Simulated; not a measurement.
# Nudged elastic band, with input and output: CH$_{5}$BClFO

The run: nudged elastic band of CH$_{5}$BClFO. Method and program: RKS PBE-D4/def2-mTZVP.

It belongs to a series of runs on one base structure; here: band between the two ends.

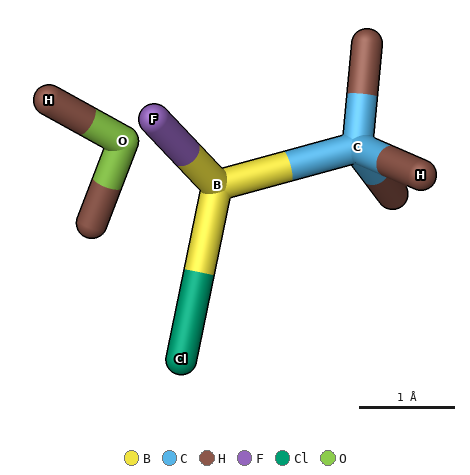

Fig. 1: The input geometry (stick view, seen at a tilt). Bond lengths as drawn: B–C 1.57 Å, B–Cl 1.87 Å, B–F 1.38 Å, C–H 1.10 Å and H–O 0.98 Å.

**Input**
```yaml
crystal:
  periodic: [false, false, false]
  atoms:
    - { symbol: B, position_ang: [-0.113909, -0.216109, 0.452921] }
    - { symbol: C, position_ang: [0.13378, 0.335253, 1.907311] }
    - { symbol: H, position_ang: [-0.682887, 0.090629, 2.601527] }
    - { symbol: H, position_ang: [1.073029, -0.05173, 2.333289] }
    - { symbol: H, position_ang: [0.2153, 1.433355, 1.880826] }
    - { symbol: F, position_ang: [0.915577, -0.171077, -0.457947] }
    - { symbol: Cl, position_ang: [-1.775775, 0.178572, -0.317451] }
    - { symbol: O, position_ang: [-0.280675, -1.984504, 0.615769] }
    - { symbol: H, position_ang: [0.267583, -2.333593, -0.120026] }
    - { symbol: H, position_ang: [-1.210621, -2.147196, 0.340484] }
basis:
  gaussian: { orbitals: def2-mTZVP }
hamiltonian:
  xc: pbe
  dispersion: d4
neb:
  order_check: false
  images: 6
  f_tol: 0.05
  max_iterations: 60
  climbing: false
  final_atoms:
    - { symbol: B, position_ang: [-0.30696741, -0.70417134, -0.78241516] }
    - { symbol: C, position_ang: [0.21293314, 0.0520639, 2.54758802] }
    - { symbol: H, position_ang: [-0.88163004, 0.05148531, 2.4827089] }
    - { symbol: H, position_ang: [0.51521686, 0.25927253, 3.58070465] }
    - { symbol: H, position_ang: [0.61860296, 0.82875296, 1.8881825] }
    - { symbol: F, position_ang: [0.75014603, 0.06467966, -1.03481189] }
    - { symbol: Cl, position_ang: [-1.93118946, 0.02773894, -0.83979945] }
    - { symbol: O, position_ang: [-0.1063184, -2.0162589, -0.50916502] }
    - { symbol: H, position_ang: [-0.93359677, -2.50302243, -0.34119123] }
    - { symbol: H, position_ang: [0.60420508, -0.92694063, 2.24490167] }
  initial_path:
    images:
      - { positions_ang: [[-0.113909, -0.216109, 0.452921], [0.13378, 0.335253, 1.907311], [-0.682887, 0.090629, 2.601527], [1.073029, -0.05173, 2.333289], [0.2153, 1.433355, 1.880826], [0.915577, -0.171077, -0.457947], [-1.775775, 0.178572, -0.317451], [-0.280675, -1.984504, 0.615769], [0.267583, -2.333593, -0.120026], [-1.210621, -2.147196, 0.340484]] }
      - { positions_ang: [[-0.11239626, -0.17052197, 0.31264459], [0.10473921, 0.2627314, 1.90578399], [-0.74733772, -0.01498433, 2.53487717], [1.01836605, -0.19083707, 2.31144501], [0.21189884, 1.34969764, 1.96819547], [0.93392117, -0.12581874, -0.5509708], [-1.77600684, 0.05612116, -0.46619655], [-0.2438347, -1.88451869, 0.61677551], [0.03123077, -2.31504122, -0.10080066], [-0.87917852, -1.83322816, 0.70494927]] }
      - { positions_ang: [[-0.11088351, -0.12493494, 0.17236819], [0.07569841, 0.1902098, 1.90425698], [-0.81178845, -0.12059766, 2.46822733], [0.9637031, -0.32994415, 2.28960102], [0.20849769, 1.26604027, 2.05556493], [0.95226534, -0.08056049, -0.6439946], [-1.77623868, -0.06632968, -0.61494209], [-0.2069944, -1.78453339, 0.61778201], [-0.20512145, -2.29648944, -0.08157531], [-0.54773604, -1.51926033, 1.06941454]] }
      - { positions_ang: [[-0.10937077, -0.07934791, 0.03209178], [0.04665762, 0.1176882, 1.90272997], [-0.87623917, -0.22621099, 2.4015775], [0.90904015, -0.46905122, 2.26775703], [0.20509653, 1.18238291, 2.1429344], [0.97060951, -0.03530223, -0.73701839], [-1.77647053, -0.18878052, -0.76368764], [-0.1701541, -1.68454808, 0.61878852], [-0.44147368, -2.27793767, -0.06234997], [-0.21629357, -1.20529249, 1.4338798]] }
      - { positions_ang: [[-0.13695054, -0.1490711, -0.14438481], [0.05796521, 0.07723261, 1.99419812], [-0.90463104, -0.23180295, 2.38460349], [0.8293527, -0.42462229, 2.44595926], [0.26271124, 1.09601119, 2.14398532], [0.94697652, -0.00162271, -0.81942766], [-1.79867259, -0.2103281, -0.83830884], [-0.14524602, -1.6890845, 0.45808366], [-0.61307079, -2.30214187, -0.093945], [0.0429673, -1.03097029, 1.70593947]] }
      - { positions_ang: [[-0.19362283, -0.33410452, -0.3570616], [0.10962119, 0.06884304, 2.17866142], [-0.89696404, -0.13737353, 2.41730529], [0.72464075, -0.19665735, 2.82420773], [0.38134182, 1.00692511, 2.05871772], [0.88136635, 0.02047808, -0.8912224], [-1.84284488, -0.13097242, -0.83880571], [-0.13227014, -1.79814263, 0.13566743], [-0.71991279, -2.36910206, -0.17636041], [0.23004656, -0.99629374, 1.88559354]] }
      - { positions_ang: [[-0.25029512, -0.51913793, -0.56973838], [0.16127717, 0.06045347, 2.36312472], [-0.88929704, -0.04294411, 2.4500071], [0.61992881, 0.03130759, 3.20245619], [0.49997239, 0.91783904, 1.97345011], [0.81575619, 0.04257887, -0.96301715], [-1.88701717, -0.05161674, -0.83930258], [-0.11929427, -1.90720077, -0.18674879], [-0.82675478, -2.43606224, -0.25877582], [0.41712582, -0.96161719, 2.06524761]] }
      - { positions_ang: [[-0.30696741, -0.70417134, -0.78241516], [0.21293314, 0.0520639, 2.54758802], [-0.88163004, 0.05148531, 2.4827089], [0.51521686, 0.25927253, 3.58070465], [0.61860296, 0.82875296, 1.8881825], [0.75014603, 0.06467966, -1.03481189], [-1.93118946, 0.02773894, -0.83979945], [-0.1063184, -2.0162589, -0.50916502], [-0.93359677, -2.50302243, -0.34119123], [0.60420508, -0.92694063, 2.24490167]] }
```

Command:
```bash
dft run input.yaml --threads 4 --pin off --max-ram 5120MiB --backend cpu --events-out ev --progress --plain --runs-dir out
```

**What the program printed**
```
Engine: dft, aarch64-unknown-linux-gnu
Functional definition: PBE
  parameter kappa = 0.804
  parameter beta = 0.06672455060314922
  exchange = pbe_x(kappa = kappa, mu = beta*pi^2/3)
  correlation = pbe_c(beta = beta)
1102 factors; their error is unknown
mean field evaluation 1: about -19062.4119 eV, gradient 8.1e1 eV
mean field evaluation 2: about -19037.8542 eV, gradient 1.3e2 eV
mean field evaluation 4: about -19074.6626 eV, gradient 9.9e0 eV
mean field evaluation 8: about -19074.8642 eV, gradient 2.1e-1 eV
mean field evaluation 16: about -19074.8187 eV, gradient 2.3e-4 eV
mean field -19074.81869259 eV, -700.9866575761 hartree, gradient 2.1e-5 eV, S^2 0.000000; 0 other end points of the search recorded, 0 dependent functions left out
the calculation of the forces begins
reference -19074.81873357 eV, -700.9866590820 hartree; 25, 25 occupied and 93, 93 virtual orbitals, 1102 factors
1102 factors; their error is unknown
mean field evaluation 32: about -19075.8439 eV, gradient 1.1e-2 eV
mean field -19075.84386012 eV, -701.0243317879 hartree, gradient 1.2e-5 eV, S^2 0.000000; 0 other end points of the search recorded, 0 dependent functions left out
[... from here on the field's lines of each further geometry are left out, up to the last ...]
NEB iter   1: max|band force component| = 5.705e1 eV/Å  barrier→ = 9.5491 eV  barrier← = 10.5412 eV  Δτ_max = 0.2000 Å  (236 SCF iters)
NEB iter   2: max|band force component| = 6.910e0 eV/Å  barrier→ = 2.0594 eV  barrier← = 3.0515 eV  Δτ_max = 0.2000 Å  (217 SCF iters)
NEB iter   3: max|band force component| = 4.458e0 eV/Å  barrier→ = 1.2944 eV  barrier← = 2.2865 eV  Δτ_max = 0.2000 Å  (213 SCF iters)
NEB iter   4: max|band force component| = 2.697e0 eV/Å  barrier→ = 0.9763 eV  barrier← = 1.9684 eV  Δτ_max = 0.1851 Å  (201 SCF iters)
NEB iter   5: max|band force component| = 1.361e0 eV/Å  barrier→ = 0.7402 eV  barrier← = 1.7323 eV  Δτ_max = 0.1640 Å  (183 SCF iters)
NEB iter   6: max|band force component| = 7.195e-1 eV/Å  barrier→ = 0.6392 eV  barrier← = 1.6314 eV  Δτ_max = 0.1427 Å  (186 SCF iters)
NEB iter   7: max|band force component| = 5.392e-1 eV/Å  barrier→ = 0.5783 eV  barrier← = 1.5704 eV  Δτ_max = 0.1203 Å  (182 SCF iters)
NEB iter   8: max|band force component| = 4.177e-1 eV/Å  barrier→ = 0.5597 eV  barrier← = 1.5518 eV  Δτ_max = 0.0371 Å  (185 SCF iters)
NEB iter   9: max|band force component| = 9.780e-2 eV/Å  barrier→ = 0.5314 eV  barrier← = 1.5235 eV  Δτ_max = 0.0603 Å  (188 SCF iters)
NEB iter  10: max|band force component| = 7.261e-1 eV/Å  barrier→ = 0.5272 eV  barrier← = 1.5193 eV  Δτ_max = 0.0301 Å  (189 SCF iters)
NEB iter  11: max|band force component| = 7.144e-1 eV/Å  barrier→ = 0.5303 eV  barrier← = 1.5224 eV  Δτ_max = 0.0301 Å  (189 SCF iters)
NEB iter  12: max|band force component| = 3.342e-1 eV/Å  barrier→ = 0.5235 eV  barrier← = 1.5157 eV  Δτ_max = 0.0302 Å  (186 SCF iters)
the calculation of the forces begins
reference -19075.83030143 eV, -701.0238335153 hartree; 25, 25 occupied and 93, 93 virtual orbitals, 1102 factors
1102 factors; their error is unknown
mean field -19074.29245884 eV, -700.9673188426 hartree, gradient 6.9e-6 eV, S^2 0.000000; 1 other end points of the search recorded, 0 dependent functions left out
the calculation of the forces begins
reference -19074.29249941 eV, -700.9673203335 hartree; 25, 25 occupied and 93, 93 virtual orbitals, 1102 factors
NEB iter  13: max|band force component| = 4.035e-2 eV/Å  barrier→ = 0.5225 eV  barrier← = 1.5146 eV  Δτ_max = 0.0000 Å  (491 SCF iters)
```

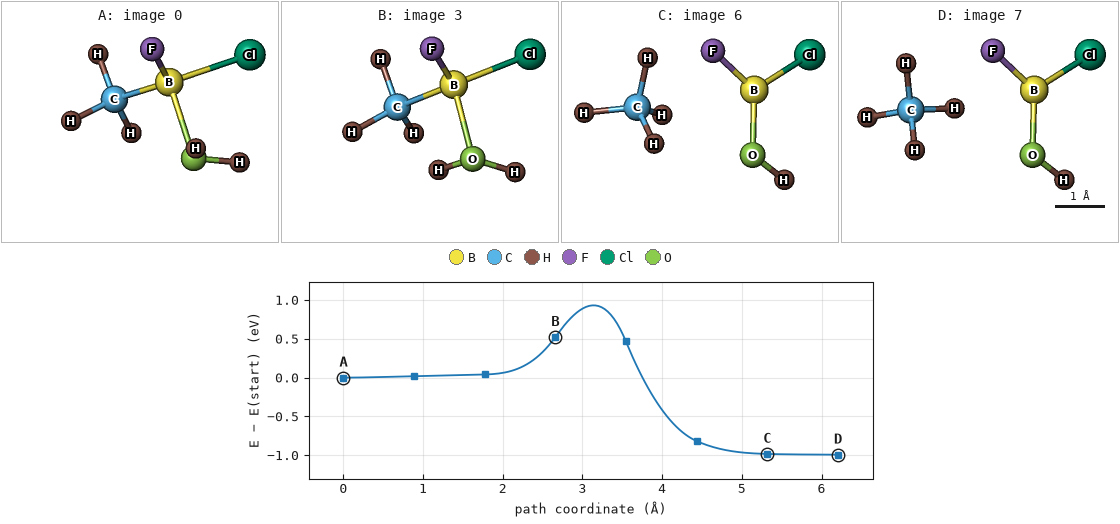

Fig. 2: Images of the last band (counted from 0; ball-and-stick, seen at a tilt) above the energy along the path; the line is a cubic interpolation that uses the forces. The highest image is number 3, 0.522 eV above the start and 1.515 eV above the end; the end lies 0.992 eV below the start. The path is 6.21 Å long. The band converged in 13 iterations.

```
Total energy: -19074.48189118 eV, -700.9742803528 hartree
Atom 0 at    -0.050076    -0.245827     0.207222 Å, force    -0.002076     0.529139     0.522460 eV/Å
Atom 1 at    -0.013427     0.116368     1.820325 Å, force    -0.035843     0.297044    -0.341714 eV/Å
Atom 2 at    -0.912358    -0.121588     2.420148 Å, force     0.046036    -0.001023    -0.256709 eV/Å
Atom 3 at     0.875666    -0.179842     2.416998 Å, force    -0.035051    -0.032385    -0.327137 eV/Å
Atom 4 at     0.030410     1.206897     1.775863 Å, force     0.002528     0.382580     0.295204 eV/Å
Atom 5 at     1.035616     0.142492    -0.511198 Å, force     0.009112     0.005621    -0.075345 eV/Å
Atom 6 at    -1.684373     0.101379    -0.594996 Å, force     0.002795    -0.064217    -0.032690 eV/Å
Atom 7 at     0.050819    -1.932219     0.305915 Å, force     0.018185     0.022132     0.510671 eV/Å
Atom 8 at    -0.842243    -2.299149     0.117577 Å, force     0.043517     0.069849     0.017961 eV/Å
Atom 9 at     0.051366    -1.654912     1.278849 Å, force    -0.049202    -1.208741    -0.312701 eV/Å
Dipole moment:    -0.103918    -0.590818     0.558334 e Å
this run last wrote the band of iteration 13 to [file]
```

**The last band as extended XYZ (Å, eV, eV/Å)**
```
10
Properties=species:S:1:pos:R:3:forces:R:3 image=0 energy=-19075.00431
B    -0.1139   -0.2161    0.4529   -0.0007   0.0128  -0.0025
C     0.1338    0.3353    1.9073    0.0005  -0.0050   0.0030
H    -0.6829    0.0906    2.6015    0.0001   0.0002   0.0010
H     1.0730   -0.0517    2.3333    0.0002  -0.0001   0.0009
H     0.2153    1.4334    1.8808   -0.0005  -0.0005  -0.0017
F     0.9156   -0.1711   -0.4579    0.0010  -0.0042  -0.0013
Cl   -1.7758    0.1786   -0.3175    0.0035  -0.0080   0.0023
O    -0.2807   -1.9845    0.6158   -0.0007   0.0088   0.0041
H     0.2676   -2.3336   -0.1200    0.0074  -0.0020  -0.0050
H    -1.2106   -2.1472    0.3405   -0.0107  -0.0018  -0.0008
10
Properties=species:S:1:pos:R:3:forces:R:3 image=1 energy=-19074.98496
B    -0.0380   -0.2061    0.4008    0.0026  -0.0003  -0.0058
C     0.1017    0.3142    1.8841    0.0010   0.0020   0.0021
H    -0.7537    0.0496    2.5241    0.0031   0.0022   0.0062
H     1.0204   -0.0599    2.3622    0.0044   0.0038  -0.0012
H     0.1595    1.4139    1.8821    0.0002   0.0026  -0.0006
F     1.0209   -0.0883   -0.4567   -0.0072  -0.0029   0.0048
Cl   -1.6787    0.1267   -0.4429   -0.0024  -0.0014   0.0055
O    -0.1092   -1.9771    0.5431   -0.0077  -0.0064   0.0000
H    -0.1896   -2.2770   -0.3892    0.0224  -0.0032  -0.0041
H    -0.9918   -2.1624    0.9291   -0.0164   0.0035  -0.0069
10
Properties=species:S:1:pos:R:3:forces:R:3 image=2 energy=-19074.96337
B    -0.0175   -0.1890    0.3250   -0.0056  -0.0066   0.0062
C     0.0543    0.2889    1.8328    0.0053   0.0097  -0.0048
H    -0.8239    0.0018    2.4321    0.0010   0.0039   0.0056
H     0.9622   -0.0768    2.3404    0.0050   0.0073  -0.0029
H     0.0988    1.3884    1.8623    0.0004   0.0082   0.0054
F     1.0484    0.0347   -0.4902    0.0060   0.0016  -0.0015
Cl   -1.6566    0.0692   -0.5511   -0.0018  -0.0039   0.0021
O    -0.0154   -1.9694    0.4258   -0.0005   0.0060   0.0081
H    -0.6936   -2.2353   -0.2351    0.0044  -0.0017  -0.0219
H    -0.4154   -2.1790    1.2949   -0.0141  -0.0246   0.0037
10
Properties=species:S:1:pos:R:3:forces:R:3 image=3 energy=-19074.48185
B    -0.0501   -0.2458    0.2072   -0.0021   0.5291   0.5225
C    -0.0134    0.1164    1.8203   -0.0358   0.2970  -0.3417
H    -0.9124   -0.1216    2.4201    0.0460  -0.0010  -0.2567
H     0.8757   -0.1798    2.4170   -0.0351  -0.0324  -0.3271
H     0.0304    1.2069    1.7759    0.0025   0.3826   0.2952
F     1.0356    0.1425   -0.5112    0.0091   0.0056  -0.0753
Cl   -1.6844    0.1014   -0.5950    0.0028  -0.0642  -0.0327
O     0.0508   -1.9322    0.3059    0.0182   0.0221   0.5107
H    -0.8422   -2.2991    0.1176    0.0435   0.0698   0.0180
H     0.0514   -1.6549    1.2788   -0.0492  -1.2087  -0.3127
10
Properties=species:S:1:pos:R:3:forces:R:3 image=4 energy=-19074.53729
B    -0.0626   -0.5126   -0.0705   -0.0464  -0.9006  -0.9736
C    -0.0071   -0.0329    2.0086    0.0306  -0.4690   0.5856
H    -0.9355   -0.1422    2.5677   -0.0536   0.0276   0.4893
H     0.9010   -0.1505    2.5988    0.1099   0.1074   0.6023
H     0.0102    1.0106    1.6439    0.0230  -0.6244  -0.5141
F     1.0270    0.1652   -0.4677   -0.0045  -0.0328   0.1312
Cl   -1.6922    0.1229   -0.5650    0.0094   0.0941   0.1039
O     0.0683   -1.9281    0.0184   -0.0401  -0.0272  -0.8768
H    -0.8170   -2.3339    0.0501    0.0045  -0.1382  -0.1634
H     0.0493   -1.0648    1.4524   -0.0327   1.9630   0.6156
10
Properties=species:S:1:pos:R:3:forces:R:3 image=5 energy=-19075.82038
B    -0.1089   -0.6425   -0.4979   -0.0452  -0.0524  -0.2241
C     0.0336   -0.0071    2.2889    0.0145   0.0428   0.1510
H    -0.9067   -0.0355    2.8485    0.0160   0.0515   0.1546
H     0.9008   -0.0063    2.9551   -0.0090   0.0851   0.1996
H     0.0560    0.8977    1.6694    0.0188  -0.0701   0.0239
F     0.9885    0.0941   -0.6576   -0.0155  -0.0489  -0.1119
Cl   -1.7067    0.1339   -0.6793    0.0067  -0.0060  -0.0693
O     0.0224   -1.9759   -0.2651   -0.0320  -0.0152  -0.1513
H    -0.8374   -2.4086   -0.1093    0.0156  -0.0500  -0.0976
H     0.0999   -0.9161    1.6839    0.0301   0.0632   0.1251
10
Properties=species:S:1:pos:R:3:forces:R:3 image=6 energy=-19075.98668
B    -0.1919   -0.7060   -0.7504   -0.0082  -0.0091  -0.0069
C     0.1102    0.0481    2.5221    0.0051   0.0001   0.0119
H    -0.9029    0.0651    2.9415    0.0000   0.0036   0.0059
H     0.8451    0.1817    3.3247   -0.0052   0.0087   0.0168
H     0.2177    0.8631    1.7960    0.0039  -0.0033   0.0044
F     0.8982    0.0294   -0.9565    0.0034   0.0018  -0.0141
Cl   -1.7881    0.0801   -0.8521    0.0007  -0.0039  -0.0094
O    -0.0438   -2.0263   -0.4802   -0.0133   0.0022  -0.0123
H    -0.8928   -2.4844   -0.3412    0.0044  -0.0023  -0.0086
H     0.2897   -0.9171    2.0326    0.0090   0.0023   0.0122
10
Properties=species:S:1:pos:R:3:forces:R:3 image=7 energy=-19075.99642
B    -0.3070   -0.7042   -0.7824    0.0012  -0.0107  -0.0280
C     0.2129    0.0521    2.5476    0.0122  -0.0082  -0.0119
H    -0.8816    0.0515    2.4827   -0.0194  -0.0010  -0.0028
H     0.5152    0.2593    3.5807    0.0045   0.0069   0.0164
H     0.6186    0.8288    1.8882    0.0052   0.0078  -0.0011
F     0.7501    0.0647   -1.0348   -0.0018   0.0019   0.0111
Cl   -1.9312    0.0277   -0.8398    0.0002   0.0009   0.0082
O    -0.1063   -2.0163   -0.5092   -0.0020   0.0077   0.0088
H    -0.9336   -2.5030   -0.3412    0.0012  -0.0001   0.0001
H     0.6042   -0.9269    2.2449   -0.0013  -0.0054  -0.0008
```

**Results in brief**

```csv
quantity,value
outcome,converged
"highest image above the start",0.522 eV
"highest image above the end",1.515 eV
hardware,"4 threads of Arm Neoverse V2, 24 GiB of memory available, shared host"
wall time,84 s (CPU time 5.2 min)
peak memory,0.23 GiB
```

**Remarks**

Whether the highest image is a saddle point, and of what order, was not checked.
